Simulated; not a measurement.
Below: the infrared spectrum of CsH (model cell, started as layered BN type), space group P6_3/mmc.

Level of theory: DFT LDA, scalar-relativistic, plane waves, PAW. Run with cutoff 420 eV, 6×6×4 k-mesh, fixed occupations. Spin-orbit coupling is left out, which can matter for the heavy elements here. The starting cell was built on a prototype and not taken from a measurement, so the phase need not exist.

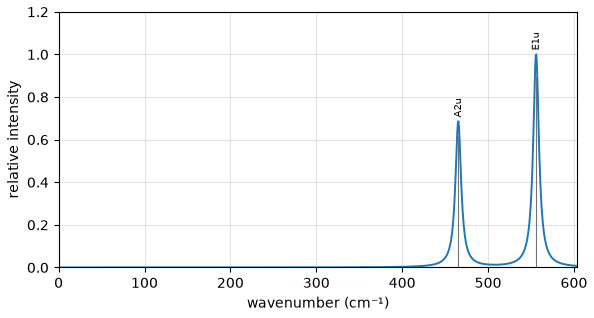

The infrared spectrum, broadened with Lorentzians of width 8 cm⁻¹; bars mark the lines.

Q: What does this show?

The infrared spectrum is led by the line at 556 cm⁻¹ (E1u), followed by 465 (A2u). 4 atoms give 9 optical modes at Γ; symmetry groups them and decides which can show, and 2 distinct lines are stronger than 1 % of the strongest. The crystal has an inversion centre, so only odd (u) modes absorb infrared light.

Run time: 1.8 min on 4 threads of Arm Neoverse V2, shared host (DFPT phonons and Raman tensors, LDA, CsH, 4 atoms, k-mesh 6×6×4, cutoff 420 eV).

[Hosts, paths, dates, database ids (printed as entryN), source tags and the programs' standing remarks are cut or masked in the printed files.]
